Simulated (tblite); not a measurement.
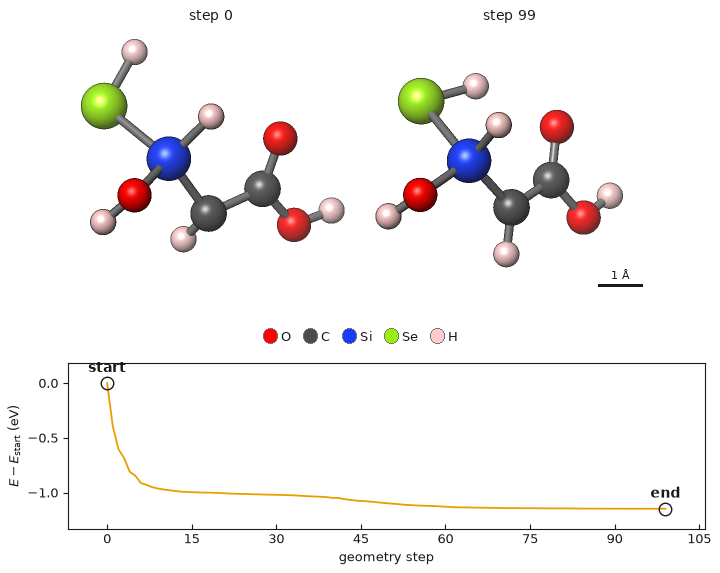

First and last geometry of a relaxation of C2H5O3SeSi (multiplicity 2), with the history of the run. A ball-and-stick model, seen at a tilt.

These are results of GFN2-xTB geometry optimisation, gas phase in tblite, not measurements. 

Read the history and describe the run.

Answer. It converged. The atom that moves furthest after the best rigid fit is an H atom (1.26 Å). By element the largest moves are H 1.26 Å, O 0.87 Å, Se 0.45 Å, C 0.37 Å, Si 0.25 Å. Among the contacts that change: H–Se 1.553 → 1.432 Å, O–Si 1.726 → 1.616 Å, Se–Si 2.278 → 2.340 Å, C–O 1.410 → 1.348 Å. Bond angles that change, for instance: Si–Se–H 110.7° → 91.0°, C–Si–Se 112.1° → 99.4°, C–O–H 121.1° → 109.6°. Among other motions, groups turn about Se–Si by about 35°. Over 99 geometry steps the energy falls by 1.147 eV. Cost: 0.57 s on 1 thread of Arm Neoverse V2, with other jobs on the host.
